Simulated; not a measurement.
## Run report: AlNH₂Cl₃, geometry relaxation (part 1 of 2)

The run: geometry relaxation of AlNH₂Cl₃, multiplicity 2. Method and program: UKS LDA/6-31G*.

The input holds or restrains some coordinates. It belongs to a series of runs on one base structure; here: pulled along the bonds that form and break, towards end A. Figures and captions count atoms from 1; the log counts them from 0 in places.

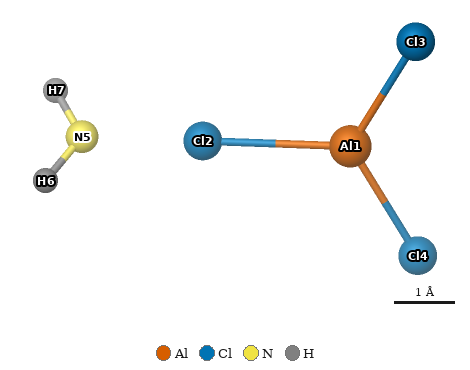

**Figure 1.** The input geometry (ball-and-stick view, seen at a tilt; atoms are numbered from 1 in the order of the input). Sticks mark near contacts. Bond lengths as drawn: Al–Cl 2.23 to 2.48 Å and H–N 1.06 Å.

**The input**
```yaml
crystal:
  periodic: [false, false, false]
  atoms:
    - { symbol: Al, position_ang: [0.0, 0.0, 0.0] }
    - { symbol: Cl, position_ang: [0.0, 0.0, 2.48] }
    - { symbol: Cl, position_ang: [1.9312, 0.0, -1.115] }
    - { symbol: Cl, position_ang: [-1.9312, 0.0, -1.115] }
    - { symbol: "N", position_ang: [0.0, 0.0, 4.51] }
    - { symbol: H, position_ang: [-0.496, -0.7725, 5.04] }
    - { symbol: H, position_ang: [0.496, 0.7725, 5.04] }
magnetization:
  spin_polarized: true
  initial_magnetization: 1
basis:
  gaussian: { orbitals: "6-31G*" }
hamiltonian:
  xc: lda
relax:
  f_tol: 0.15
  max_steps: 25
  restrain:
    - { distance: [1, 4], at: 2.93, k: 30.0 }
    - { distance: [0, 1], at: 2.23, k: 30.0 }
```

Hardware: 4 threads of Arm Neoverse V1, 24 GiB of memory available, shared host.

Command:
```bash
dft run input.yaml --threads 4 --pin off --max-ram 5120MiB --backend cpu --events-out ev --progress --plain --runs-dir out
```

**Log**
```
The last accepted step is kept in [file] (removed where the run ends without a failure and the disk answers)
Engine: dft, aarch64-unknown-linux-gnu
Functional definition: SPW92
  exchange = slater_x
  correlation = pw_c
1153 factors; their error is unknown
mean field evaluation 1: about -45514.3653 eV, gradient 4.4e1 eV
mean field evaluation 2: about -45379.8960 eV, gradient 1.2e2 eV
mean field evaluation 4: about -45511.8824 eV, gradient 4.1e1 eV
mean field evaluation 8: about -45523.8254 eV, gradient 5.2e0 eV
mean field evaluation 16: about -45523.9698 eV, gradient 1.1e-1 eV
mean field evaluation 32: about -45523.9831 eV, gradient 1.4e-5 eV
mean field evaluation 64: about -45519.4150 eV, gradient 9.0e-1 eV
mean field evaluation 96: about -45523.1892 eV, gradient 7.4e0 eV
mean field evaluation 128: about -45523.9693 eV, gradient 1.7e-1 eV
mean field evaluation 160: about -45519.4754 eV, gradient 9.1e-1 eV
mean field -45523.98313411 eV, -1672.9755229145 hartree, gradient 2.1e-6 eV, S^2 0.755026; 11 other end points of the search recorded, 0 dependent functions left out
the calculation of the forces begins
reference -45523.98317292 eV, -1672.9755243407 hartree; 37, 36 occupied and 58, 59 virtual orbitals, 1153 factors
WARN: the results are in doubt because the forces break the atoms' symmetry
relax step   1: F+E_penalty+E_count = -45523.98313411 eV  Δ(F+E_penalty+E_count) = +0.000e0 eV  max|allowed force component| = 2.836e0 eV/Å  E_restraint = 13.08750000 eV  max|allowed force component, restraints' pulls added| = 3.734e1 eV/Å  Δτ_max = 0.0000 Å  (559 SCF iters, accepted)
  distance Cl 1 - N 4 = 2.0300 Å
  distance Al 0 - Cl 1 = 2.4800 Å
these checks for a lower state are left out or cut short: starts, cluster_reference, orbital_swaps, neighbouring_geometries, increment
1153 factors; their error is unknown
mean field -45524.69970805 eV, -1673.0018565210 hartree, gradient 1.9e-5 eV, S^2 0.755613; 0 other end points of the search recorded, 0 dependent functions left out
[... from here on the field's lines of each further geometry are left out, up to the last ...]
relax step   2: F+E_penalty+E_count = -45524.69970805 eV  Δ(F+E_penalty+E_count) = -7.166e-1 eV  max|allowed force component| = 2.699e0 eV/Å  E_restraint = 5.12203515 eV  max|allowed force component, restraints' pulls added| = 2.165e1 eV/Å  Δτ_max = 0.1944 Å  (42 SCF iters, accepted)
relax step   3: F+E_penalty+E_count = -45524.99846734 eV  Δ(F+E_penalty+E_count) = -2.988e-1 eV  max|allowed force component| = 3.395e0 eV/Å  E_restraint = 1.19036270 eV  max|allowed force component, restraints' pulls added| = 6.161e0 eV/Å  Δτ_max = 0.1948 Å  (38 SCF iters, accepted)
relax step   4: F+E_penalty+E_count = -45525.29697651 eV  Δ(F+E_penalty+E_count) = -2.985e-1 eV  max|allowed force component| = 2.766e0 eV/Å  E_restraint = 0.04362796 eV  max|allowed force component, restraints' pulls added| = 1.979e0 eV/Å  Δτ_max = 0.1942 Å  (29 SCF iters, accepted)
relax step   5: F+E_penalty+E_count = -45525.63514705 eV  Δ(F+E_penalty+E_count) = -3.382e-1 eV  max|allowed force component| = 1.597e0 eV/Å  E_restraint = 0.04485335 eV  max|allowed force component, restraints' pulls added| = 1.336e0 eV/Å  Δτ_max = 0.1909 Å  (33 SCF iters, accepted)
relax step   6: F+E_penalty+E_count = -45525.73219977 eV  Δ(F+E_penalty+E_count) = -9.705e-2 eV  max|allowed force component| = 1.560e0 eV/Å  E_restraint = 0.03858138 eV  max|allowed force component, restraints' pulls added| = 6.175e-1 eV/Å  Δτ_max = 0.0917 Å  (28 SCF iters, accepted)
relax step   7: F+E_penalty+E_count = -45525.74263302 eV  Δ(F+E_penalty+E_count) = -1.043e-2 eV  max|allowed force component| = 1.517e0 eV/Å  E_restraint = 0.03877695 eV  max|allowed force component, restraints' pulls added| = 3.555e-1 eV/Å  Δτ_max = 0.0480 Å  (28 SCF iters, accepted)
relax step   8: F+E_penalty+E_count = -45525.74299735 eV  Δ(F+E_penalty+E_count) = -3.643e-4 eV  max|allowed force component| = 1.512e0 eV/Å  E_restraint = 0.03882760 eV  max|allowed force component, restraints' pulls added| = 3.922e-1 eV/Å  Δτ_max = 0.0106 Å  (30 SCF iters, accepted)
relax step   9: F+E_penalty+E_count = -45525.74518395 eV  Δ(F+E_penalty+E_count) = -2.187e-3 eV  max|allowed force component| = 1.503e0 eV/Å  E_restraint = 0.03893208 eV  max|allowed force component, restraints' pulls added| = 3.995e-1 eV/Å  Δτ_max = 0.0242 Å  (28 SCF iters, accepted)
relax step  10: F+E_penalty+E_count = -45525.74665945 eV  Δ(F+E_penalty+E_count) = -1.476e-3 eV  max|allowed force component| = 1.497e0 eV/Å  E_restraint = 0.03888564 eV  max|allowed force component, restraints' pulls added| = 4.106e-1 eV/Å  Δτ_max = 0.0198 Å  (30 SCF iters, accepted)
relax step  11: F+E_penalty+E_count = -45525.74860642 eV  Δ(F+E_penalty+E_count) = -1.947e-3 eV  max|allowed force component| = 1.490e0 eV/Å  E_restraint = 0.03885499 eV  max|allowed force component, restraints' pulls added| = 4.065e-1 eV/Å  Δτ_max = 0.0223 Å  (28 SCF iters, accepted)
relax step  12: F+E_penalty+E_count = -45525.75071947 eV  Δ(F+E_penalty+E_count) = -2.113e-3 eV  max|allowed force component| = 1.483e0 eV/Å  E_restraint = 0.03881332 eV  max|allowed force component, restraints' pulls added| = 4.254e-1 eV/Å  Δτ_max = 0.0232 Å  (28 SCF iters, accepted)
relax step  13: F+E_penalty+E_count = -45525.75263848 eV  Δ(F+E_penalty+E_count) = -1.919e-3 eV  max|allowed force component| = 1.477e0 eV/Å  E_restraint = 0.03869987 eV  max|allowed force component, restraints' pulls added| = 4.508e-1 eV/Å  Δτ_max = 0.0224 Å  (28 SCF iters, accepted)
relax step  14: F+E_penalty+E_count = -45525.75824023 eV  Δ(F+E_penalty+E_count) = -5.602e-3 eV  max|allowed force component| = 1.465e0 eV/Å  E_restraint = 0.03924420 eV  max|allowed force component, restraints' pulls added| = 4.447e-1 eV/Å  Δτ_max = 0.0484 Å  (28 SCF iters, accepted)
relax step  15: F+E_penalty+E_count = -45525.75918411 eV  Δ(F+E_penalty+E_count) = -9.439e-4 eV  max|allowed force component| = 1.462e0 eV/Å  E_restraint = 0.03909810 eV  max|allowed force component, restraints' pulls added| = 4.728e-1 eV/Å  Δτ_max = 0.0161 Å  (30 SCF iters, accepted)
relax step  16: F+E_penalty+E_count = -45525.76042049 eV  Δ(F+E_penalty+E_count) = -1.236e-3 eV  max|allowed force component| = 1.460e0 eV/Å  E_restraint = 0.03881885 eV  max|allowed force component, restraints' pulls added| = 4.777e-1 eV/Å  Δτ_max = 0.0159 Å  (30 SCF iters, accepted)
relax step  17: F+E_penalty+E_count = -45525.76286571 eV  Δ(F+E_penalty+E_count) = -2.445e-3 eV  max|allowed force component| = 1.459e0 eV/Å  E_restraint = 0.03842402 eV  max|allowed force component, restraints' pulls added| = 4.445e-1 eV/Å  Δτ_max = 0.0214 Å  (30 SCF iters, accepted)
relax step  18: F+E_penalty+E_count = -45525.76833881 eV  Δ(F+E_penalty+E_count) = -5.473e-3 eV  max|allowed force component| = 1.481e0 eV/Å  E_restraint = 0.03474328 eV  max|allowed force component, restraints' pulls added| = 5.348e-2 eV/Å  Δτ_max = 0.1072 Å  (29 SCF iters, accepted)
relax step  19: F+E_penalty+E_count = -45525.71656171 eV  Δ(F+E_penalty+E_count) = +5.178e-2 eV  max|allowed force component| = 1.740e0 eV/Å  E_restraint = 0.04902313 eV  max|allowed force component, restraints' pulls added| = 1.745e0 eV/Å  Δτ_max = 0.1989 Å  (32 SCF iters, rejected (line search))
relax step  20: F+E_penalty+E_count = -45525.77406911 eV  Δ(F+E_penalty+E_count) = -5.730e-3 eV  max|allowed force component| = 1.449e0 eV/Å  E_restraint = 0.03680257 eV  max|allowed force component, restraints' pulls added| = 1.892e-1 eV/Å  Δτ_max = 0.0658 Å  (27 SCF iters, accepted)
the calculation of the forces begins
reference -45525.77630493 eV, -1673.0414207267 hartree; 37, 36 occupied and 58, 59 virtual orbitals, 1153 factors
relax step  21: F+E_penalty+E_count = -45525.77626653 eV  Δ(F+E_penalty+E_count) = -2.197e-3 eV  max|allowed force component| = 1.446e0 eV/Å  E_restraint = 0.03622421 eV  max|allowed force component, restraints' pulls added| = 7.998e-2 eV/Å  Δτ_max = 0.0271 Å  (29 SCF iters, accepted)
  distance Cl 1 - N 4 = 2.9263 Å
  distance Al 0 - Cl 1 = 2.1810 Å
```

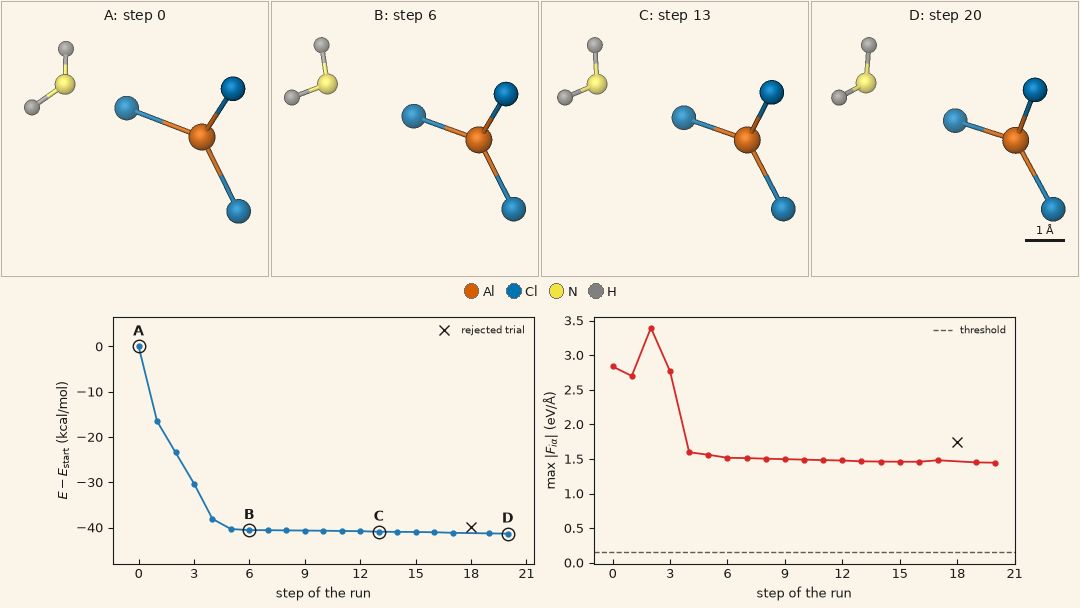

**Figure 2.** Frames of the restrained relaxation (ball-and-stick view, seen at a tilt) above the curves, on which the letters mark them (the first geometry is step 0 here and step 1 in the log).

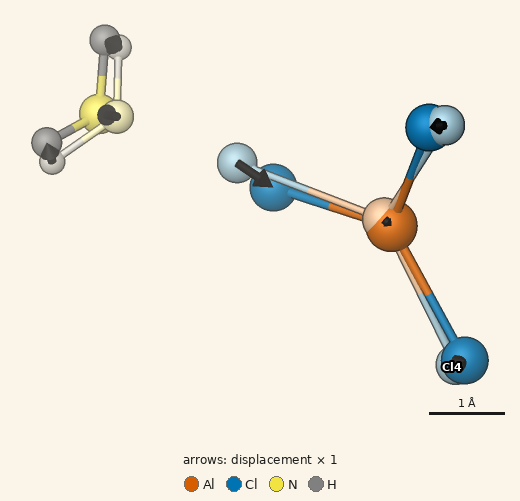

**Figure 3.** Start (faint) and end (solid) with the displacements as black arrows, at true length (ball-and-stick view, seen at a tilt). The two geometries are laid on each other by the best rigid fit. The largest move after the best rigid fit is that of Cl2, 0.60 Å. Largest moves by element: Cl 0.60 Å, N 0.57 Å, H 0.38 Å, Al 0.13 Å. Distances before and after: Al1–Cl2 2.480 → 2.181 Å, Al1–Cl3 2.230 → 2.073 Å, N5–H6 1.060 → 1.047 Å. Among the angles that change: H6–N5–H7 120.0° → 101.8°. Over 20 geometry steps the energy falls by 41.4 kcal/mol. The largest force component goes from 2.8 to 1.4 eV/Å. The line search rejected the trial step at point 18 (counted from 0) and went back. (Atoms are counted from 1 in the order of the input.)

```
1153 factors; their error is unknown
mean field -45525.77626653 eV, -1673.0414193154 hartree, gradient 2.4e-5 eV, S^2 0.752289; 1 other end points of the search recorded, 0 dependent functions left out
the calculation of the forces begins
reference -45525.77630493 eV, -1673.0414207266 hartree; 37, 36 occupied and 58, 59 virtual orbitals, 1153 factors
Total energy: -45525.77630493 eV, -1673.0414207266 hartree
Atom 0 at    -0.063112     0.015258    -0.100850 Å, force    -0.195676     0.143957     1.445542 eV/Å
Atom 1 at    -0.361667     0.220742     2.049823 Å, force     0.200259    -0.135254    -1.310402 eV/Å
Atom 2 at     1.859861    -0.060839    -0.871194 Å, force    -0.020763    -0.003701     0.010444 eV/Å
Atom 3 at    -1.713720    -0.092964    -1.346978 Å, force     0.017428    -0.004146    -0.000108 eV/Å
Atom 4 at    -0.265643     0.220951     4.974535 Å, force     0.068504    -0.057035    -0.093606 eV/Å
Atom 5 at    -0.191144    -0.818821     5.074945 Å, force    -0.001788     0.079978    -0.025514 eV/Å
Atom 6 at     0.735425     0.515673     5.059719 Å, force    -0.067964    -0.023798    -0.026355 eV/Å
Dipole moment:     0.341198    -0.238423    -0.004185 e Å
```

**Trajectory as extended XYZ (Å, eV, eV/Å), 21 frames, from step=1 to step=21**
```
7
Properties=species:S:1:pos:R:3:forces:R:3 step=1 energy=-45523.98313
Al    0.0000    0.0000    0.0000   -0.2625   0.1859   0.0586
Cl    0.0000    0.0000    2.4800    0.2644  -0.1188  -2.8356
Cl    1.9312    0.0000   -1.1150   -1.3494  -0.0244   0.7329
Cl   -1.9312    0.0000   -1.1150    1.3427  -0.0234   0.6371
N     0.0000    0.0000    4.5100    0.9527  -0.6305   1.7400
H    -0.4960   -0.7725    5.0400    0.1605   1.2918  -0.1638
H     0.4960    0.7725    5.0400   -1.1084  -0.6806  -0.1693
```

Timing: the LDA/6-31G* relaxation behind this (7 atoms in its input) took 27 s of wall time on 4 threads of Arm Neoverse V1. The machine was shared, and the program was a development build.
